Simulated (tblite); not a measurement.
## Geometry relaxation, with input and output: PH4O (charge +1)

System: PH4O, charge +1, SMILES O[PH3+].
Method: GFN2-xTB geometry optimisation, gas phase (tblite 0.8.0).

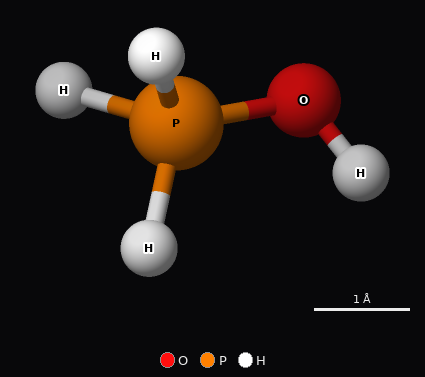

Figure 1. The structure as given in the input (ball-and-stick view, seen at a tilt). Bond lengths as drawn: H–O 0.99 Å, H–P 1.41 to 1.43 Å and O–P 1.52 Å.

### Key numbers

| quantity | value |
| --- | --- |
| outcome | converged |
| total energy | −222.7634 eV |
| hardware | 1 CPU thread, shared host |
| peak memory | 0.35 GiB |

### The input
```
{"job": {"kind": "relax", "xc": "GFN2-xTB", "basis": "xTB"}, "charge": 1, "multiplicity": 1}
O      1.213500    -0.822000     0.648200
P      0.068400    -0.042100     0.012000
H     -0.858100     0.544900     0.911600
H      0.412000     1.084900    -0.803400
H     -0.800700    -0.755000    -0.836600
H      1.024700    -1.792700     0.589000
```

The first line tells a small driver script what to run in tblite; the rest is the geometry in Å.

Command:
```bash
OMP_NUM_THREADS=1 python <driver script> task.json out
```

### Output
```
step      E/eV     max force
  0    -222.32011    4.066
  1    -222.49344    1.808
  2    -222.56709    1.498
  3    -222.66290    0.659
  4    -222.68688    0.576
  5    -222.71163    0.444
  6    -222.71936    0.290
  7    -222.72380    0.209
  8    -222.72653    0.172
  9    -222.72998    0.180
 10    -222.73324    0.208
 11    -222.73547    0.155
 12    -222.73679    0.125
 13    -222.73830    0.155
 14    -222.74119    0.186
 15    -222.74502    0.213
 16    -222.74684    0.141
 17    -222.74783    0.137
 18    -222.75039    0.176
 19    -222.75269    0.281
 20    -222.75533    0.271
 21    -222.75844    0.214
 22    -222.76044    0.196
 23    -222.76173    0.156
 24    -222.76280    0.143
 25    -222.76302    0.126
 26    -222.76324    0.030
 27    -222.76327    0.022
 28    -222.76333    0.019
 29    -222.76338    0.015
 30    -222.76339    0.006
```

### Trajectory as extended XYZ (Å, eV, eV/Å), 31 frames, from step=0 to step=30
```
6
Properties=species:S:1:pos:R:3:forces:R:3 step=0 energy=-222.32011
O     1.2135   -0.8220    0.6482    0.0800  -1.2860  -0.0730
P     0.0684   -0.0421    0.0120   -2.8520   2.5080  -1.4530
H    -0.8581    0.5449    0.9116    0.7980  -0.4980   0.0390
H     0.4120    1.0849   -0.8034    0.5120  -0.9130   0.6770
H    -0.8007   -0.7550   -0.8366    0.7480  -0.1880   0.4150
H     1.0247   -1.7927    0.5890    0.7150   0.3760   0.3950
6
Properties=species:S:1:pos:R:3:forces:R:3 step=1 energy=-222.49344
O     1.2147   -0.8403    0.6472   -1.3330   0.8570  -0.8710
P     0.0276   -0.0063   -0.0088   -0.3450   0.3300  -0.1310
H    -0.8467    0.5378    0.9122    0.3390  -0.1800   0.3340
H     0.4193    1.0719   -0.7937    0.5550  -0.3620   0.2930
H    -0.7900   -0.7577   -0.8307    0.3590  -0.2650   0.1120
H     1.0350   -1.7873    0.5947    0.4250  -0.3780   0.2640
6
Properties=species:S:1:pos:R:3:forces:R:3 step=2 energy=-222.56709
O     1.1933   -0.8313    0.6327   -1.1720   0.5370  -0.7630
P     0.0112    0.0086   -0.0164   -0.0580  -0.1950   0.0320
H    -0.8382    0.5330    0.9177    0.1080  -0.0230   0.4610
H     0.4303    1.0625   -0.7864    0.5820  -0.0520   0.0780
H    -0.7814   -0.7627   -0.8273    0.1630  -0.2690  -0.0300
H     1.0446   -1.7921    0.6004    0.3780   0.0020   0.2220
6
Properties=species:S:1:pos:R:3:forces:R:3 step=3 energy=-222.66290
O     1.1331   -0.8132    0.5923   -0.1600  -0.2170  -0.1800
P    -0.0228    0.0291   -0.0308   -0.0580  -0.4700   0.0580
H    -0.8224    0.5252    0.9400   -0.2200   0.1870   0.5520
H     0.4643    1.0475   -0.7735    0.5410   0.3260  -0.1870
H    -0.7637   -0.7781   -0.8231   -0.2760  -0.2920  -0.3400
H     1.0712   -1.7925    0.6160    0.1730   0.4660   0.0950
6
Properties=species:S:1:pos:R:3:forces:R:3 step=4 energy=-222.68688
O     1.1148   -0.8115    0.5787    0.1850  -0.1940   0.0050
P    -0.0349    0.0298   -0.0348   -0.1340  -0.2060  -0.0200
H    -0.8208    0.5255    0.9543   -0.1940   0.1560   0.4200
H     0.4821    1.0475   -0.7721    0.4030   0.2050  -0.1020
H    -0.7627   -0.7869   -0.8271   -0.3580  -0.2540  -0.3730
H     1.0812   -1.7863    0.6218    0.0980   0.2940   0.0700
6
Properties=species:S:1:pos:R:3:forces:R:3 step=5 energy=-222.71163
O     1.0983   -0.8112    0.5631    0.3580   0.0800   0.0890
P    -0.0530    0.0295   -0.0408   -0.1250   0.0600  -0.0720
H    -0.8221    0.5285    0.9793   -0.0750   0.0490   0.1270
H     0.5111    1.0498   -0.7712    0.1450  -0.0450   0.0680
H    -0.7696   -0.8029   -0.8398   -0.3330  -0.0920  -0.2790
H     1.0950   -1.7757    0.6303    0.0300  -0.0530   0.0670
6
Properties=species:S:1:pos:R:3:forces:R:3 step=6 energy=-222.71936
O     1.0980   -0.8090    0.5586    0.2580   0.1170   0.0400
P    -0.0608    0.0293   -0.0437   -0.0630   0.0540  -0.0540
H    -0.8241    0.5306    0.9908   -0.0050  -0.0130  -0.0210
H     0.5243    1.0502   -0.7699    0.0320  -0.1360   0.1260
H    -0.7781   -0.8102   -0.8495   -0.2400   0.0310  -0.1600
H     1.1006   -1.7728    0.6346    0.0180  -0.0530   0.0690
6
Properties=species:S:1:pos:R:3:forces:R:3 step=7 energy=-222.72380
O     1.1036   -0.8061    0.5575    0.0900   0.0910  -0.0400
P    -0.0645    0.0280   -0.0455   -0.0080  -0.0200  -0.0180
H    -0.8260    0.5319    0.9962    0.0410  -0.0570  -0.1050
H     0.5314    1.0486   -0.7674   -0.0170  -0.1580   0.1360
H    -0.7880   -0.8130   -0.8580   -0.1310   0.1210  -0.0460
H     1.1033   -1.7713    0.6380    0.0250   0.0230   0.0730
6
Properties=species:S:1:pos:R:3:forces:R:3 step=8 energy=-222.72653
O     1.1093   -0.8032    0.5567   -0.0230   0.0360  -0.0910
P    -0.0658    0.0262   -0.0463    0.0140  -0.0770   0.0060
H    -0.8266    0.5316    0.9968    0.0520  -0.0730  -0.1220
H     0.5345    1.0450   -0.7637   -0.0210  -0.1300   0.1110
H    -0.7964   -0.8118   -0.8637   -0.0580   0.1560   0.0200
H     1.1048   -1.7698    0.6410    0.0360   0.0880   0.0770
6
Properties=species:S:1:pos:R:3:forces:R:3 step=9 energy=-222.72998
O     1.1159   -0.7989    0.5536   -0.1180  -0.0380  -0.1310
P    -0.0679    0.0225   -0.0476    0.0310  -0.1200   0.0250
H    -0.8262    0.5297    0.9952    0.0390  -0.0770  -0.1050
H     0.5383    1.0377   -0.7565   -0.0120  -0.0590   0.0520
H    -0.8081   -0.8071   -0.8705    0.0110   0.1640   0.0730
H     1.1078   -1.7659    0.6466    0.0480   0.1300   0.0850
6
Properties=species:S:1:pos:R:3:forces:R:3 step=10 energy=-222.73324
O     1.1199   -0.7949    0.5472   -0.1310  -0.0930  -0.1320
P    -0.0708    0.0178   -0.0492    0.0390  -0.1090   0.0250
H    -0.8247    0.5260    0.9922   -0.0010  -0.0640  -0.0540
H     0.5428    1.0285   -0.7477    0.0000   0.0290  -0.0180
H    -0.8200   -0.7997   -0.8762    0.0420   0.1310   0.0840
H     1.1125   -1.7598    0.6546    0.0510   0.1060   0.0950
6
Properties=species:S:1:pos:R:3:forces:R:3 step=11 energy=-222.73547
O     1.1199   -0.7932    0.5397   -0.0600  -0.1010  -0.1010
P    -0.0735    0.0140   -0.0506    0.0370  -0.0370   0.0080
H    -0.8232    0.5219    0.9894   -0.0420  -0.0450  -0.0010
H     0.5467    1.0219   -0.7413    0.0020   0.0830  -0.0610
H    -0.8275   -0.7924   -0.8789    0.0220   0.0740   0.0500
H     1.1173   -1.7543    0.6625    0.0410   0.0250   0.1050
6
Properties=species:S:1:pos:R:3:forces:R:3 step=12 energy=-222.73679
O     1.1182   -0.7938    0.5333    0.0230  -0.0760  -0.0690
P    -0.0749    0.0122   -0.0516    0.0310   0.0390  -0.0070
H    -0.8229    0.5186    0.9882   -0.0600  -0.0320   0.0270
H     0.5492    1.0196   -0.7388   -0.0070   0.0920  -0.0680
H    -0.8308   -0.7873   -0.8793   -0.0110   0.0280   0.0070
H     1.1210   -1.7513    0.6691    0.0250  -0.0510   0.1110
6
Properties=species:S:1:pos:R:3:forces:R:3 step=13 energy=-222.73830
O     1.1169   -0.7960    0.5250    0.1000  -0.0470  -0.0430
P    -0.0757    0.0112   -0.0528    0.0200   0.1030  -0.0190
H    -0.8239    0.5145    0.9875   -0.0620  -0.0230   0.0430
H     0.5517    1.0190   -0.7374   -0.0210   0.0840  -0.0600
H    -0.8347   -0.7815   -0.8797   -0.0400  -0.0110  -0.0340
H     1.1255   -1.7492    0.6783    0.0020  -0.1060   0.1130
6
Properties=species:S:1:pos:R:3:forces:R:3 step=14 energy=-222.74119
O     1.1176   -0.8011    0.5076    0.1820  -0.0340  -0.0160
P    -0.0763    0.0102   -0.0552    0.0040   0.1600  -0.0300
H    -0.8274    0.5059    0.9868   -0.0430  -0.0120   0.0580
H     0.5561    1.0195   -0.7359   -0.0430   0.0610  -0.0360
H    -0.8443   -0.7697   -0.8819   -0.0580  -0.0570  -0.0800
H     1.1341   -1.7468    0.6995   -0.0420  -0.1180   0.1050
6
Properties=species:S:1:pos:R:3:forces:R:3 step=15 energy=-222.74502
O     1.1236   -0.8112    0.4781    0.1920  -0.0930   0.0030
P    -0.0757    0.0094   -0.0590   -0.0080   0.1460  -0.0310
H    -0.8345    0.4911    0.9860    0.0170  -0.0050   0.0690
H     0.5622    1.0218   -0.7339   -0.0650   0.0290   0.0010
H    -0.8630   -0.7495   -0.8878   -0.0290  -0.0870  -0.1010
H     1.1472   -1.7435    0.7375   -0.1070   0.0110   0.0590
6
Properties=species:S:1:pos:R:3:forces:R:3 step=16 energy=-222.74684
O     1.1310   -0.8201    0.4619    0.0850   0.0020  -0.0410
P    -0.0728    0.0099   -0.0606   -0.0080   0.0370  -0.0190
H    -0.8391    0.4826    0.9858    0.0760  -0.0110   0.0620
H     0.5626    1.0256   -0.7344   -0.0550   0.0080   0.0270
H    -0.8734   -0.7385   -0.8919    0.0310  -0.0700  -0.0710
H     1.1516   -1.7414    0.7600   -0.1300   0.0340   0.0420
6
Properties=species:S:1:pos:R:3:forces:R:3 step=17 energy=-222.74783
O     1.1339   -0.8221    0.4588    0.0250   0.0610  -0.0690
P    -0.0719    0.0107   -0.0609   -0.0050  -0.0270  -0.0090
H    -0.8390    0.4813    0.9875    0.0950  -0.0190   0.0440
H     0.5615    1.0276   -0.7350   -0.0470   0.0040   0.0310
H    -0.8742   -0.7386   -0.8938    0.0590  -0.0430  -0.0410
H     1.1496   -1.7407    0.7643   -0.1270   0.0240   0.0440
6
Properties=species:S:1:pos:R:3:forces:R:3 step=18 energy=-222.75039
O     1.1420   -0.8257    0.4461   -0.1120   0.0330  -0.0720
P    -0.0707    0.0122   -0.0628    0.0080  -0.1620   0.0120
H    -0.8357    0.4765    0.9941    0.1280  -0.0410  -0.0060
H     0.5582    1.0327   -0.7349   -0.0340   0.0050   0.0320
H    -0.8752   -0.7397   -0.9010    0.1180   0.0270   0.0340
H     1.1413   -1.7380    0.7794   -0.1090   0.1380   0.0000
6
Properties=species:S:1:pos:R:3:forces:R:3 step=19 energy=-222.75269
O     1.1472   -0.8260    0.4459   -0.1960   0.1570  -0.1270
P    -0.0682    0.0135   -0.0626    0.0120  -0.2400   0.0230
H    -0.8273    0.4770    1.0000    0.1200  -0.0570  -0.0380
H     0.5487    1.0386   -0.7367    0.0020   0.0100   0.0250
H    -0.8643   -0.7489   -0.9037    0.1240   0.0790   0.0810
H     1.1237   -1.7362    0.7781   -0.0630   0.0510   0.0360
6
Properties=species:S:1:pos:R:3:forces:R:3 step=20 energy=-222.75533
O     1.1544   -0.8285    0.4271   -0.2490  -0.0730  -0.0180
P    -0.0672    0.0122   -0.0654    0.0290  -0.2300   0.0190
H    -0.8177    0.4684    1.0065    0.1080  -0.0650  -0.0510
H     0.5421    1.0438   -0.7346    0.0140   0.0170   0.0140
H    -0.8610   -0.7483   -0.9107    0.1100   0.0880   0.0940
H     1.1092   -1.7296    0.7980   -0.0110   0.2640  -0.0580
6
Properties=species:S:1:pos:R:3:forces:R:3 step=21 energy=-222.75844
O     1.1535   -0.8279    0.4212   -0.1450  -0.1250   0.0200
P    -0.0669    0.0096   -0.0666    0.0200  -0.0940   0.0020
H    -0.8068    0.4644    1.0093    0.0500  -0.0550  -0.0250
H     0.5355    1.0464   -0.7329    0.0240   0.0190   0.0010
H    -0.8514   -0.7511   -0.9116    0.0270   0.0470   0.0420
H     1.0959   -1.7233    0.8015    0.0240   0.2090  -0.0390
6
Properties=species:S:1:pos:R:3:forces:R:3 step=22 energy=-222.76044
O     1.1516   -0.8317    0.4078   -0.0350  -0.1790   0.0710
P    -0.0675    0.0065   -0.0692    0.0150   0.0360  -0.0130
H    -0.8007    0.4558    1.0102    0.0150  -0.0380   0.0100
H     0.5352    1.0470   -0.7295    0.0140   0.0150  -0.0040
H    -0.8521   -0.7453   -0.9139   -0.0370  -0.0100  -0.0220
H     1.0934   -1.7142    0.8154    0.0280   0.1750  -0.0410
6
Properties=species:S:1:pos:R:3:forces:R:3 step=23 energy=-222.76173
O     1.1499   -0.8369    0.3960    0.0200  -0.1380   0.0690
P    -0.0684    0.0048   -0.0717    0.0100   0.0810  -0.0210
H    -0.7975    0.4478    1.0116    0.0030  -0.0260   0.0230
H     0.5375    1.0473   -0.7266    0.0030   0.0110  -0.0060
H    -0.8566   -0.7397   -0.9173   -0.0540  -0.0290  -0.0440
H     1.0948   -1.7053    0.8290    0.0180   0.1010  -0.0220
6
Properties=species:S:1:pos:R:3:forces:R:3 step=24 energy=-222.76280
O     1.1501   -0.8455    0.3780    0.0110  -0.1170   0.0820
P    -0.0689    0.0036   -0.0756    0.0090   0.0590  -0.0220
H    -0.7935    0.4361    1.0151    0.0110  -0.0180   0.0170
H     0.5404    1.0489   -0.7230   -0.0090   0.0080  -0.0080
H    -0.8646   -0.7322   -0.9242   -0.0370  -0.0170  -0.0330
H     1.0963   -1.6928    0.8506    0.0150   0.0850  -0.0370
6
Properties=species:S:1:pos:R:3:forces:R:3 step=25 energy=-222.76302
O     1.1479   -0.8504    0.3742    0.0240   0.0950  -0.0370
P    -0.0691    0.0037   -0.0775   -0.0080   0.0110  -0.0140
H    -0.7921    0.4315    1.0166    0.0130  -0.0110   0.0070
H     0.5431    1.0492   -0.7218   -0.0090   0.0070  -0.0090
H    -0.8690   -0.7298   -0.9270   -0.0120   0.0050  -0.0140
H     1.0990   -1.6862    0.8564   -0.0090  -0.1060   0.0670
6
Properties=species:S:1:pos:R:3:forces:R:3 step=26 energy=-222.76324
O     1.1496   -0.8531    0.3671   -0.0110   0.0010   0.0280
P    -0.0686    0.0034   -0.0788   -0.0010  -0.0050  -0.0100
H    -0.7901    0.4272    1.0182    0.0200  -0.0120   0.0010
H     0.5423    1.0509   -0.7211   -0.0080   0.0080  -0.0110
H    -0.8708   -0.7274   -0.9296   -0.0050   0.0100  -0.0070
H     1.0974   -1.6830    0.8652    0.0050  -0.0010  -0.0010
6
Properties=species:S:1:pos:R:3:forces:R:3 step=27 energy=-222.76327
O     1.1495   -0.8522    0.3692   -0.0060   0.0090   0.0190
P    -0.0685    0.0035   -0.0786   -0.0010   0.0000  -0.0090
H    -0.7901    0.4282    1.0178    0.0170  -0.0110   0.0030
H     0.5417    1.0509   -0.7216   -0.0060   0.0070  -0.0100
H    -0.8700   -0.7280   -0.9290   -0.0080   0.0070  -0.0100
H     1.0971   -1.6843    0.8631    0.0040  -0.0110   0.0060
6
Properties=species:S:1:pos:R:3:forces:R:3 step=28 energy=-222.76333
O     1.1494   -0.8513    0.3718   -0.0010   0.0130   0.0070
P    -0.0682    0.0034   -0.0786   -0.0010   0.0040  -0.0050
H    -0.7893    0.4285    1.0176    0.0100  -0.0080   0.0050
H     0.5407    1.0513   -0.7224   -0.0020   0.0030  -0.0070
H    -0.8694   -0.7283   -0.9289   -0.0080   0.0030  -0.0110
H     1.0966   -1.6856    0.8615    0.0030  -0.0150   0.0110
6
Properties=species:S:1:pos:R:3:forces:R:3 step=29 energy=-222.76338
O     1.1492   -0.8510    0.3734    0.0020   0.0110  -0.0030
P    -0.0680    0.0033   -0.0793   -0.0010   0.0050   0.0010
H    -0.7878    0.4275    1.0178    0.0010  -0.0030   0.0050
H     0.5398    1.0519   -0.7232    0.0000  -0.0020  -0.0050
H    -0.8698   -0.7278   -0.9298   -0.0040   0.0010  -0.0080
H     1.0964   -1.6859    0.8620    0.0010  -0.0120   0.0090
6
Properties=species:S:1:pos:R:3:forces:R:3 step=30 energy=-222.76339
O     1.1491   -0.8513    0.3729    0.0010   0.0050  -0.0030
P    -0.0681    0.0032   -0.0798   -0.0010   0.0020   0.0030
H    -0.7868    0.4262    1.0182   -0.0020  -0.0010   0.0040
H     0.5397    1.0522   -0.7234    0.0000  -0.0040  -0.0030
H    -0.8707   -0.7270   -0.9308    0.0010   0.0020  -0.0040
H     1.0966   -1.6853    0.8637    0.0000  -0.0040   0.0040
```

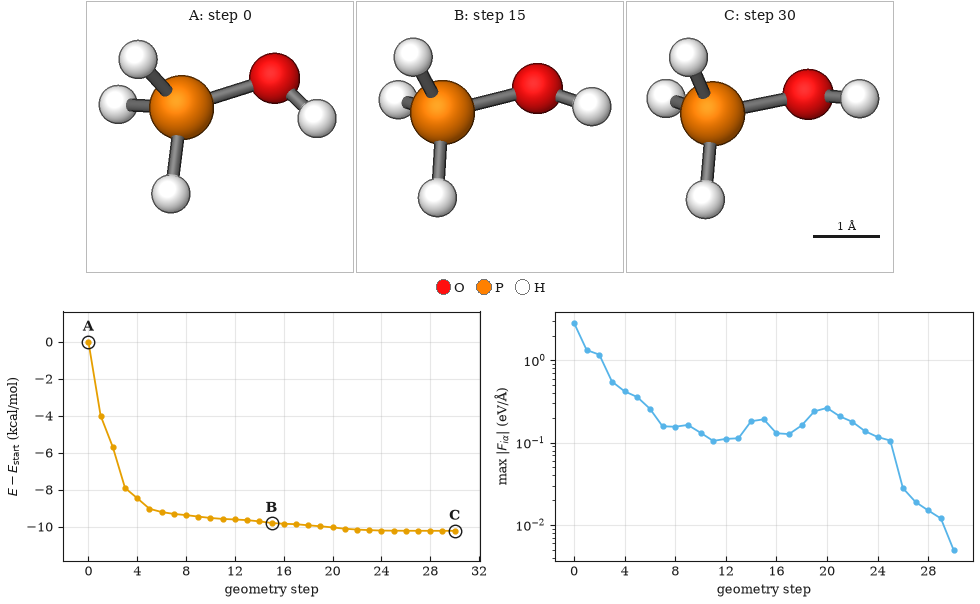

Figure 2. Frames of the relaxation (ball-and-stick view, seen at a tilt) above the curves, on which the letters mark them (steps are counted from 0).

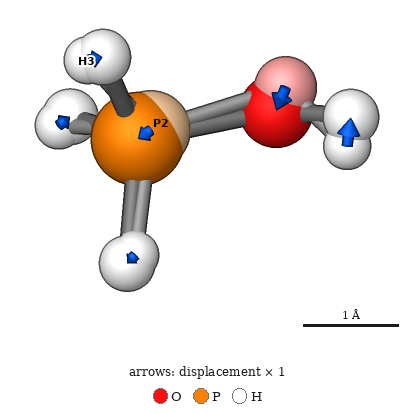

Figure 3. Start (faint) and end (solid) with the displacements as blue arrows, at true length (ball-and-stick view, seen at a tilt). The two geometries are laid on each other by the best rigid fit. The atom that moves furthest after the best rigid fit is H6 (0.31 Å). By element the largest moves are H 0.31 Å, O 0.28 Å, P 0.17 Å. Among the contacts that change: P2–H4 1.433 → 1.373 Å, P2–H3 1.419 → 1.379 Å, O1–P2 1.525 → 1.555 Å, P2–H5 1.408 → 1.379 Å. Among the angles that change: P2–O1–H6 109.5° → 125.3°, O1–P2–H4 117.4° → 102.1°, H3–P2–H4 101.1° → 111.7°. Over 30 geometry steps the energy falls by 10.2 kcal/mol. The largest force component goes from 2.9 to 0.005 eV/Å. (Atoms are counted from 1 in the order of the input.)

Time and hardware: the GFN2-xTB geometry optimisation behind this (6 atoms in its input) needed 0.11 s on one thread of Arm Neoverse V2. The machine was shared with other jobs, which can slow a run.
